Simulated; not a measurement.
# 1T-CdBr2 monolayer in a perpendicular field

Wanted: the out-of-plane response of the 1T-CdBr2 monolayer. A positive field points along +c.

Program: an electronic-structure code. Level of theory: plane-wave DFT, PBE-D3(BJ), built-in PAW (set soft_1); PAW set soft_1. Results are calculated unless marked as measured.

## (1) Set-up

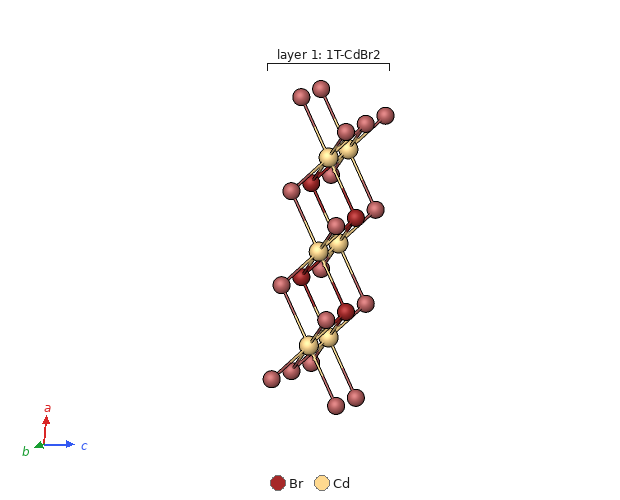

The starting structure, seen from the side, with the c axis across the page (bromine red, cadmium orange). 2×1×1 cells are drawn. Some periodic images of atoms are drawn too.

The cell holds 3 atoms: 2 Br and 1 Cd. Its edges and angles: a = 4.070 Å, b = 4.070 Å, c = 35.369 Å, α = 90.0°, β = 90.0°, γ = 120.0°. Vacuum lies along c.

## (2) Relaxation

The starting cell is a guess, so the in-plane lattice and the atoms are relaxed first, with the slab cut off from its images along the normal.

The input, input.yaml:

```yaml
crystal:
  lattice:
    - [4.07, 0.0, 0.0]
    - [-2.035, 3.5247233934, 0.0]
    - [0.0, 0.0, 35.3689727222]
  atoms:
    - { symbol: Br, position: [0.6666666667, 0.3333333333, 0.4693379175] }
    - { symbol: Cd, position: [0.0, 0.0, 0.5] }
    - { symbol: Br, position: [0.3333333333, 0.6666666667, 0.5306620825] }
  periodic: [true, true, false]
kpoints:
  mp_grid: { grid: [12, 12, 1] }
hamiltonian:
  xc: pbe
  dispersion: d3bj
  pseudopotentials: { kind: paw, paw: { folder: soft_1 } }
scf:
  occupations: { method: fermi_dirac, width: 0.05 }
  convergence: { dr2_threshold: 1.0e-09 }
relax:
  f_tol: 0.004
  max_steps: 90
  cell: {}
output:
  write_potential: true
  write_density: true
  volumetric_format: npy
```

The run is started by

```sh
dft run input.yaml --threads 2 --pin off --max-ram 3072MiB --backend cpu --events-out ev --progress --plain --runs-dir out
```

Numbers of over 12 decimals in the logs are rounded to 6 here.

The program printed:

```text
Warning: relax.cell: scf.convergence.dr2_threshold = 1e-9 eV is looser than the 2.02587861341e-10 eV advised for a relaxation that steers and ends on the stress (1e-10 eV for each atom of the cell: 3, times the square of relax.cell.stress_2d_tol = 0.05 N/m over 12.2 Å (the atoms' height at the walk's start and 5 Å past either face), 4.109e-2 GPa, over a crystal's default 0.05). What an SCF threshold leaves in a stress goes as its square root, and in the free energy as the threshold itself, and one threshold admits the most on a small cell: [figures from the program's tests cut] Set scf.convergence.dr2_threshold to 2.02587861341e-10 eV or tighter. [rest of the remark cut]
Engine: dft, aarch64-unknown-linux-gnu
Pseudopotentials: kind: paw
Pseudopotential: Br, paw, valence charge 7, recommended cutoff 420 eV (normal), soft_1/Br.paw
Pseudopotential: Cd, paw, valence charge 20, recommended cutoff 420 eV (normal), soft_1/Cd.paw
Functional definition: PBE
  parameter kappa = 0.804
  parameter beta = 0.066725
  exchange = pbe_x(kappa = kappa, mu = beta*pi^2/3)
  correlation = pbe_c(beta = beta)
Crystal: 3 atoms, lattice volume = 507.390 Å³
Basis set: ecut = 420 eV, 9875 PW (Γ), exchange–correlation on 60×60×480 points (8 copies of the dense FFT grid, shifted against one another)
Bands: 21, of which v1, the nominal top of the filled ones, is band 17 counted from 1 (16 counted from 0)
Symmetry: 12 space group operations
Space group: P-3m1 (ITA 164), of the structure as read, at distance tolerance 8.0e-5 Å
k-points: 19 of 144
Non-local potential: Br, projectors of the file, l = 0: 2, l = 1: 2, l = 2: 2
Non-local potential: Cd, projectors of the file, l = 0: 3, l = 1: 2, l = 2: 2, l = 3: 1
PAW form: soft (Blöchl's): semilocal exchange-correlation on the pseudo side does not see the compensation charge
PAW one-centre angular grid: Br, 110 points (default); XC on 64 Gauss nodes
PAW one-centre angular grid: Cd, 590 points (default); XC on 64 Gauss nodes
Initial density: superposition of atomic densities (neutral atoms: chi_scale 0, normalization atom)
Initial wavefunctions: pseudopotential atomic-orbital guess
Functional: x = pbe(κ = 0.804, μ = 0.219515), c = pbe(β = 0.066725)
SCF iter   1: F=—  HF=-13823.248844 eV  |F-HF|=—  |Δ(HF+E_count)|=         —  Δρ=1.15e-2  dr2=1.32e0  ethr=3.10e-3  ⟨swp⟩=14.5  Hψ=3318  notcnv=0
preconditioner: auto → Resta (q_TF=auto, 1.739 Å⁻¹)  ε∞=1.5  [insulator: Δε(μ)=3.700 eV  Ē_g=12.098 eV  σ=0.050 eV  W_gap=1.00  n_scr=18 (ndim 8)  ℏωp=8.4 eV  f_vac=0.827  D(μ)=0.00/eV (n_scr^D=0)  ε∞_Penn≈1.5  vacuum switching on, ρ_ref=1.1e-2 e/Å³]
SCF iter   2: F=—  HF=-13822.797874 eV  |F-HF|=—  |Δ(HF+E_count)|=   4.51e-1  Δρ=5.30e-3  dr2=8.39e-2  ethr=3.10e-3  ⟨swp⟩=3.8  Hψ=929  notcnv=0
SCF iter   3: F=—  HF=-13822.775852 eV  |F-HF|=—  |Δ(HF+E_count)|=   2.20e-2  Δρ=1.87e-3  dr2=1.56e-2  ethr=2.47e-4  ⟨swp⟩=3.5  Hψ=1183  notcnv=0
SCF iter   4: F=—  HF=-13822.774417 eV  |F-HF|=—  |Δ(HF+E_count)|=   1.44e-3  Δρ=6.09e-4  dr2=1.05e-3  ethr=4.58e-5  ⟨swp⟩=3.4  Hψ=963  notcnv=0
SCF iter   5: F=—  HF=-13822.774650 eV  |F-HF|=—  |Δ(HF+E_count)|=   2.33e-4  Δρ=7.89e-5  dr2=1.89e-5  ethr=3.08e-6  ⟨swp⟩=2.8  Hψ=777  notcnv=0
SCF iter   6: F=—  HF=-13822.774687 eV  |F-HF|=—  |Δ(HF+E_count)|=   3.76e-5  Δρ=8.87e-6  dr2=8.60e-7  ethr=5.55e-8  ⟨swp⟩=3.5  Hψ=938  notcnv=0
SCF iter   7: F=—  HF=-13822.774729 eV  |F-HF|=—  |Δ(HF+E_count)|=   4.15e-5  Δρ=3.59e-6  dr2=1.28e-7  ethr=2.53e-9  ⟨swp⟩=3.2  Hψ=835  notcnv=0
SCF iter   8: F=—  HF=-13822.774729 eV  |F-HF|=—  |Δ(HF+E_count)|=   5.49e-9  Δρ=8.20e-7  dr2=4.08e-9  ethr=3.78e-10  ⟨swp⟩=3.0  Hψ=749  notcnv=0
SCF iter   9: F=-13822.774729 eV  HF=-13822.774729 eV  |F-HF|=7.89e-10  |Δ(HF+E_count)|=   6.27e-9  Δρ=8.57e-8  dr2=2.92e-11  ethr=2.94e-12  ⟨swp⟩=12.6  Hψ=3388  notcnv=0
SCF 1 converged in 9 iterations: F = -13822.774729 eV  dr2 = 2.92e-11
  greatest PAW one-centre occupation: 1.000 electrons in one spin orbital (limit 2), on the Cd atom at site 1 (counted from 0), in its partial waves of l = 0
relax step   1: F+E_penalty+E_count = -13822.77472891 eV  Δ(F+E_penalty+E_count) = +0.000e0 eV  max|allowed force component| = 3.241e0 eV/Å  Δτ_max = 0.0000 Å  P = +9.257 N/m  Ω = 507.390 Å³  fix = [c, alpha, beta]  reactions: c +0.000 N/m  (9 SCF iters, accepted)
Crystal: 3 atoms, lattice volume = 514.322 Å³
Basis set: ecut = 420 eV, 9959 PW (Γ), exchange–correlation on 60×60×480 points (8 copies of the dense FFT grid, shifted against one another)
Initial density: handed on by an earlier stage of this run
Initial wavefunctions: those handed on with the density
iter 1 solved again at ethr=6.72e-5 eV; its pass at ethr=3.10e-3 eV (dr2=2.28e-2 eV) is discarded
SCF iter   1: F=—  HF=-13823.775820 eV  |F-HF|=—  |Δ(HF+E_count)|=         —  Δρ=2.13e-3  dr2=2.16e-2  ethr=6.72e-5  ⟨swp⟩=2.8  Hψ=3252  notcnv=0
preconditioner: auto → Resta (q_TF=auto, 1.735 Å⁻¹)  ε∞=1.5  [insulator: Δε(μ)=3.401 eV  Ē_g=12.069 eV  σ=0.050 eV  W_gap=1.00  n_scr=18 (ndim 8)  ℏωp=8.3 eV  f_vac=0.819  D(μ)=0.00/eV (n_scr^D=0)  ε∞_Penn≈1.5  vacuum switching on, ρ_ref=1.1e-2 e/Å³]
SCF iter   2: F=—  HF=-13823.771203 eV  |F-HF|=—  |Δ(HF+E_count)|=   4.62e-3  Δρ=1.02e-3  dr2=2.93e-3  ethr=6.34e-5  ⟨swp⟩=2.2  Hψ=610  notcnv=0
SCF iter   3: F=—  HF=-13823.771256 eV  |F-HF|=—  |Δ(HF+E_count)|=   5.32e-5  Δρ=2.92e-4  dr2=3.16e-4  ethr=8.62e-6  ⟨swp⟩=2.5  Hψ=642  notcnv=0
SCF iter   4: F=—  HF=-13823.771293 eV  |F-HF|=—  |Δ(HF+E_count)|=   3.72e-5  Δρ=9.84e-5  dr2=4.69e-5  ethr=9.29e-7  ⟨swp⟩=3.4  Hψ=868  notcnv=0
SCF iter   5: F=—  HF=-13823.771291 eV  |F-HF|=—  |Δ(HF+E_count)|=   2.41e-6  Δρ=2.38e-5  dr2=1.75e-6  ethr=1.38e-7  ⟨swp⟩=2.9  Hψ=733  notcnv=0
SCF iter   6: F=—  HF=-13823.771326 eV  |F-HF|=—  |Δ(HF+E_count)|=   3.55e-5  Δρ=3.69e-6  dr2=4.72e-8  ethr=5.16e-9  ⟨swp⟩=2.8  Hψ=759  notcnv=0
SCF iter   7: F=—  HF=-13823.771326 eV  |F-HF|=—  |Δ(HF+E_count)|=   7.00e-8  Δρ=5.50e-7  dr2=1.64e-9  ethr=1.39e-10  ⟨swp⟩=3.1  Hψ=826  notcnv=0
SCF iter   8: F=-13823.771326 eV  HF=-13823.771326 eV  |F-HF|=9.82e-11  |Δ(HF+E_count)|=   2.95e-9  Δρ=6.14e-8  dr2=1.43e-11  ethr=2.94e-12  ⟨swp⟩=11.2  Hψ=3051  notcnv=0
SCF 2 converged in 8 iterations: F = -13823.771326 eV  dr2 = 1.43e-11
relax step   2: F+E_penalty+E_count = -13823.77132632 eV  Δ(F+E_penalty+E_count) = -9.966e-1 eV  max|allowed force component| = 1.556e0 eV/Å  Δτ_max = 0.1950 Å  P = +3.186 N/m  Ω = 514.322 Å³  energy of the carried Pulay correction = -1.612e-4 eV  fix = [c, alpha, beta]  reactions: c +0.000 N/m  (8 SCF iters, accepted)
Crystal: 3 atoms, lattice volume = 507.511 Å³
[...]
SCF iter   3: F=—  HF=-13824.130240 eV  |F-HF|=—  |Δ(HF+E_count)|=   4.07e-4  Δρ=3.37e-4  dr2=7.00e-4  ethr=1.05e-5  ⟨swp⟩=3.1  Hψ=748  notcnv=0
SCF iter   4: F=—  HF=-13824.130181 eV  |F-HF|=—  |Δ(HF+E_count)|=   5.90e-5  Δρ=7.46e-5  dr2=2.34e-5  ethr=2.06e-6  ⟨swp⟩=3.2  Hψ=771  notcnv=0
SCF iter   5: F=—  HF=-13824.130185 eV  |F-HF|=—  |Δ(HF+E_count)|=   4.54e-6  Δρ=2.53e-5  dr2=2.16e-6  ethr=6.88e-8  ⟨swp⟩=3.0  Hψ=772  notcnv=0
SCF iter   6: F=—  HF=-13824.130225 eV  |F-HF|=—  |Δ(HF+E_count)|=   3.96e-5  Δρ=3.83e-6  dr2=4.59e-8  ethr=6.36e-9  ⟨swp⟩=3.5  Hψ=942  notcnv=0
SCF iter   7: F=—  HF=-13824.130225 eV  |F-HF|=—  |Δ(HF+E_count)|=   6.48e-8  Δρ=9.97e-7  dr2=4.05e-9  ethr=1.35e-10  ⟨swp⟩=2.8  Hψ=844  notcnv=0
SCF iter   8: F=-13824.130225 eV  HF=-13824.130225 eV  |F-HF|=3.18e-10  |Δ(HF+E_count)|=   6.67e-9  Δρ=1.25e-7  dr2=5.85e-11  ethr=2.94e-12  ⟨swp⟩=11.2  Hψ=2976  notcnv=0
SCF 3 converged in 8 iterations: F = -13824.130225 eV  dr2 = 5.85e-11
relax step   3: F+E_penalty+E_count = -13824.13022481 eV  Δ(F+E_penalty+E_count) = -3.589e-1 eV  max|allowed force component| = 4.024e-1 eV/Å  Δτ_max = 0.1966 Å  P = +0.267 N/m  Ω = 507.511 Å³  energy of the carried Pulay correction = -2.839e-6 eV  fix = [c, alpha, beta]  reactions: c +0.000 N/m  (8 SCF iters, accepted)
[...]
relax step   4: F+E_penalty+E_count = -13824.16840745 eV  Δ(F+E_penalty+E_count) = -3.818e-2 eV  max|allowed force component| = 1.904e-2 eV/Å  Δτ_max = 0.0901 Å  P = -0.277 N/m  Ω = 497.396 Å³  energy of the carried Pulay correction = +2.363e-4 eV  fix = [c, alpha, beta]  reactions: c -0.000 N/m  (8 SCF iters, accepted)
[...]
relax step   5: F+E_penalty+E_count = -13824.17033819 eV  Δ(F+E_penalty+E_count) = -1.931e-3 eV  max|allowed force component| = 2.248e-2 eV/Å  Δτ_max = 0.0164 Å  P = -0.211 N/m  Ω = 493.032 Å³  energy of the carried Pulay correction = +3.410e-4 eV  fix = [c, alpha, beta]  reactions: c -0.000 N/m  (7 SCF iters, accepted)
[...]
relax step   6: F+E_penalty+E_count = -13824.17108232 eV  Δ(F+E_penalty+E_count) = -7.441e-4 eV  max|allowed force component| = 1.213e-2 eV/Å  Δτ_max = 0.0004 Å  P = -0.004 N/m  Ω = 489.554 Å³  energy of the carried Pulay correction = +4.250e-4 eV  fix = [c, alpha, beta]  reactions: c -0.000 N/m  (6 SCF iters, accepted)
[...]
relax step   7: F+E_penalty+E_count = -13824.17114714 eV  Δ(F+E_penalty+E_count) = -6.481e-5 eV  max|allowed force component| = 1.346e-4 eV/Å  Δτ_max = 0.0035 Å  P = -0.005 N/m  Ω = 488.891 Å³  energy of the carried Pulay correction = +4.411e-4 eV  fix = [c, alpha, beta]  reactions: c -0.000 N/m  (6 SCF iters, accepted)
Basis set: ecut = 420 eV, 9623 PW (Γ), exchange–correlation on 54×54×480 points (8 copies of the dense FFT grid, shifted against one another)
Initial wavefunctions: pseudopotential atomic-orbital guess (no wavefunctions were taken with the density)
iter 1 solved again at ethr=1.61e-6 eV; its pass at ethr=3.10e-3 eV (dr2=5.47e-4 eV) is discarded
SCF iter   1: F=—  HF=-13824.170719 eV  |F-HF|=—  |Δ(HF+E_count)|=         —  Δρ=2.06e-5  dr2=3.41e-7  ethr=1.61e-6  ⟨swp⟩=4.4  Hψ=4918  notcnv=0
eigensolver tolerance schedule: the retry pair's looser diagonalisation over-reported the residual by 1603.83 of it (diagonalisation noise at 5.00 of the residual, at the tolerance the schedule requests for it); recorded, not acted on — ethr = c·dr2/N_el stays at c = 1.0e-1
preconditioner: auto → Resta (q_TF=auto, 1.750 Å⁻¹)  ε∞=1.5  [insulator: Δε(μ)=3.294 eV  Ē_g=11.780 eV  σ=0.050 eV  W_gap=1.00  n_scr=18 (ndim 8)  ℏωp=8.6 eV  f_vac=0.804  D(μ)=0.00/eV (n_scr^D=0)  ε∞_Penn≈1.5  vacuum switching on, ρ_ref=1.0e-2 e/Å³]
SCF iter   2: F=—  HF=-13824.170778 eV  |F-HF|=—  |Δ(HF+E_count)|=   5.94e-5  Δρ=9.42e-6  dr2=9.75e-8  ethr=1.00e-9  ⟨swp⟩=4.5  Hψ=1283  notcnv=0
SCF iter   3: F=—  HF=-13824.170778 eV  |F-HF|=—  |Δ(HF+E_count)|=   1.45e-7  Δρ=2.96e-6  dr2=1.14e-8  ethr=2.87e-10  ⟨swp⟩=2.7  Hψ=747  notcnv=0
SCF iter   4: F=—  HF=-13824.170778 eV  |F-HF|=—  |Δ(HF+E_count)|=   1.15e-8  Δρ=5.00e-7  dr2=1.36e-9  ethr=3.36e-11  ⟨swp⟩=2.8  Hψ=796  notcnv=0
SCF iter   5: F=-13824.170778 eV  HF=-13824.170778 eV  |F-HF|=9.39e-10  |Δ(HF+E_count)|=  1.82e-12  Δρ=1.80e-7  dr2=3.72e-11  ethr=2.94e-12  ⟨swp⟩=15.8  Hψ=3349  notcnv=0
SCF 8 converged in 5 iterations: F = -13824.170778 eV  dr2 = 3.72e-11
relax step   8: F+E_penalty+E_count = -13824.17077841 eV  Δ(F+E_penalty+E_count) = +3.687e-4 eV  max|allowed force component| = 1.917e-4 eV/Å  Δτ_max = 0.0000 Å  P = -0.008 N/m  Ω = 488.891 Å³  fix = [c, alpha, beta]  reactions: c -0.000 N/m  stress off target by 7.64e-3 N/m on what of the cell is left free  SCF on the basis re-selected at this cell (its energy is not comparable with the rows above)  (5 SCF iters)
basis re-selected at this cell: Δ(F+E_penalty+E_count) = +3.687e-4 eV, ΔP = -0.002 N/m vs the last step (what re-selecting the basis moved, of the pressure what is left beyond the Pulay correction that the steps carried, after the strain that the cell walked since its last selection, with what the two solves' SCF thresholds leave and, on support functions, any second-order correction that the steps lacked; it is no measure of the basis error at this ecutwfc). The dense FFT grid was sized anew with the basis: this SCF ran on 27×27×240 points, the steps before it on 30×30×240, so part of this shift can come from that change (see relax.cell in the input reference). [rest of the remark cut]
SCF converged after 5 iterations
Free energy (F): -13824.170778 eV
Harris-Foulkes:  -13824.170778 eV  (|F-HF|=9.39e-10)
Internal energy: -13824.170778 eV  (E = F + TS)
E sigma→0 (E₀):  -13824.170778 eV
Fermi energy:    -5.492273 eV
--- Per-component energies (eV) ---
  E_band       = -953.143308
  E_kinetic    = 702.617247
  E_local      = -61234.874736  (includes V_loc(G=0)·N_el)
  E_nonlocal   = 224.743925
  E_hartree    = 30168.218619
  E_xc         = -549.235342
  E_vxc        = -412.327674  (∫ρ·V_xc dr)
  E_paw        = -8728.035696  (= ΣΔE_a)
  E_vpaw       = -569.739484  (= ΣTr[D̂ρ^β])
  E_aug_tail   = 0.000339  (compensation charges beyond the density's cutoff)
  E_ewald      = 25593.009148
  E_disp       = -0.614283  (pairwise vdW)
  E_smearing   = -0.000000  (= −TS)
  E_closure    = -0.000000  (closes the sum)
  Σ components = -13824.170778   (vs F -13824.170778, Δ=0.00e0)
--- Forces (eV/Å), atoms counted from 1 ---
  atom   1  Br    -0.00000000    -0.00000000    -0.00019166
  atom   2  Cd    -0.00000000     0.00000000     0.00000000
  atom   3  Br    -0.00000000     0.00000000     0.00019166
  max |Σ_I F_I| component: 3.70e-17 eV/Å
--- 2D stress c σ (N/m, compression-positive) ---
       -0.007636       0.000000      -0.000000
       -0.000000      -0.007636       0.000000
       -0.000000       0.000000      -0.000000
  P = ½ c Tr σ = -0.0076 N/m
--- Band table (eV; the first three rows and the last of 19) ---
  k-point 0: bands = [... 13 lower, -7.6037, -7.6037, -7.2064, -7.2064, -3.9124, -1.8212 (-1.8212°), -0.3266, -0.2450]
  k-point 1: bands = [... 13 lower, -7.8207, -7.6721, -7.3885, -7.2134, -3.6985, -1.5474 (-1.5474°), -0.2534, -0.2374]
  k-point 2: bands = [... 13 lower, -7.8863, -7.8486, -7.7709, -7.2366, -3.2683, -1.0272 (-1.0272°), -0.2690, -0.0333]
  k-point 18: bands = [... 13 lower, -9.3201, -9.0243, -7.6488, -7.6488, -2.8427, 0.2168, 0.2168, 1.9077]
  ° read free of the cell's end (the report's vacuum.weakly_bound_levels)
--- Relaxed structure (7 steps of the walk, 7 accepted, 1 SCFs on fresh bases) ---
  F+E_penalty+E_count = -13824.17077841 eV   max|allowed force component| = 1.917e-4 eV/Å   (the final SCF, on the basis selected at the relaxed cell)
  cell:  # Å, volume = 488.8909 Å³
    - [3.995116, 0.0, 0]
    - [-1.997558, 3.459872, 0]
    - [0, 0, 35.3689727222]
  atoms:
    - { symbol: Br, position: [0.666667, 0.333333, 0.455145] }
    - { symbol: Cd, position: [0, 0, 0.5] }
    - { symbol: Br, position: [0.333333, 0.666667, 0.544855] }
```

Wall time 42 s (2 threads of Arm Neoverse V1, shared host); peak memory 0.71 GiB; 84 s of CPU time.

Step by step:

| step | energy less that of the first step (eV) | largest force component (eV/Å) | volume (Å³) |
| --- | --- | --- | --- |
| 1 | 0.0000 | 3.2411 | 507.39 |
| 2 | -0.9966 | 1.5559 | 514.32 |
| 3 | -1.3555 | 0.4024 | 507.51 |
| 4 | -1.3937 | 0.0190 | 497.40 |
| 5 | -1.3956 | 0.0225 | 493.03 |
| 6 | -1.3964 | 0.0121 | 489.55 |
| 7 | -1.3964 | 0.0001 | 488.89 |
| 8* | -1.3960 | 0.0002 | 488.89 |

Relaxation steps marked * repeat the geometry before them on a plane-wave basis chosen anew for their cell, so energy and pressure can jump there.

Forces are held to the 12 operations that the run works with; a distortion that breaks them can't arise in this run.

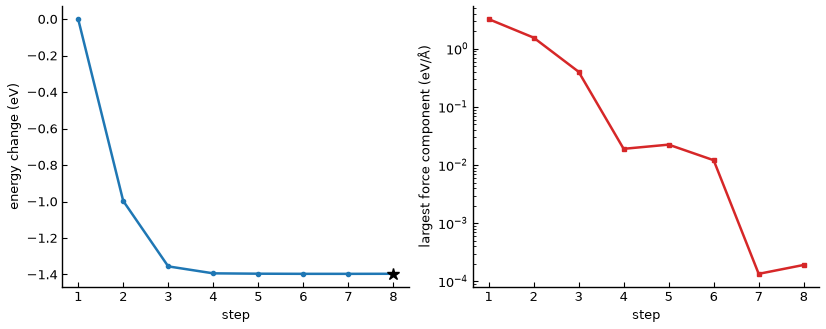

Energy and largest force along the relaxation. Stars mark steps on a basis chosen anew.

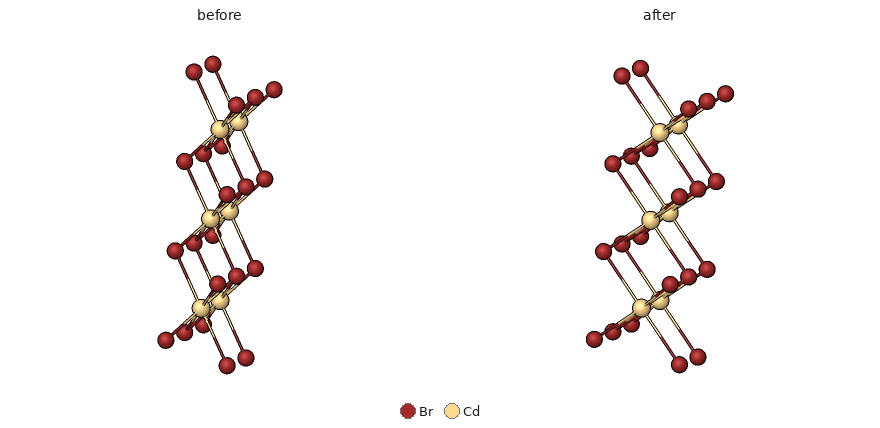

The structure before and after the relaxation, drawn at the same scale.

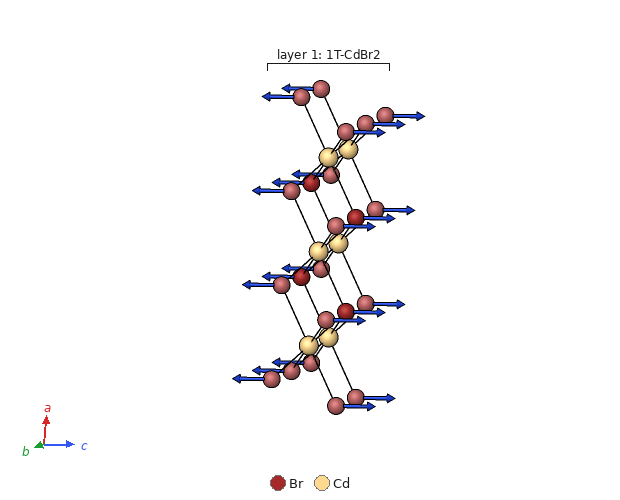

Displacements in the relaxation, exaggerated, measured against the changing cell; the longest in the cell stands for 0.50 Å. 2×1×1 cells are drawn. Some periodic images of atoms are drawn too.

| cell as run | before | after | change |
| --- | --- | --- | --- |
| a (Å) | 4.070 | 3.995 | -1.8 % |
| b (Å) | 4.070 | 3.995 | -1.8 % |

The atoms that moved most (Å, along periodic axes as changes of fractional coordinates times the final cell, across vacuum about the mean position):

| atom | dx | dy | dz | length |
| --- | --- | --- | --- | --- |
| Br1 | 0.000 | 0.000 | -0.502 | 0.502 |
| Br3 | 0.000 | 0.000 | 0.502 | 0.502 |

The relaxed structure:

```cif
data_structure
_symmetry_space_group_name_H-M 'P 1'
_symmetry_Int_Tables_number 1
_cell_length_a 3.9951
_cell_length_b 3.9951
_cell_length_c 35.3690
_cell_angle_alpha 90.000
_cell_angle_beta 90.000
_cell_angle_gamma 120.000
_cell_volume 488.89
loop_
_atom_site_label
_atom_site_type_symbol
_atom_site_fract_x
_atom_site_fract_y
_atom_site_fract_z
_atom_site_occupancy
Br1 Br 0.66667 0.33333 0.45515 1
Cd2 Cd 0.00000 0.00000 0.50000 1
Br3 Br 0.33333 0.66667 0.54485 1
```

Numbers from this step:

- gap on the k-mesh: 3.294 eV

The lattice constant a goes from 4.070 to 3.995 Å.

(Continued in part 2 of 2.)

[Logs are printed without paths, hosts, clocks, repeated set-up lines and the standing remarks that a program may print on its own settings, such as how far it seeks lower states.]

[Hosts, paths, dates, database ids (printed as entryN), source tags and the programs' standing remarks are cut or masked in the printed files.]

[Maps of the electrostatic potential energy from the program leave out the sawtooth potential of an applied field or a dipole correction, so their vacuum need not be flat; planar profiles and work functions include it.]
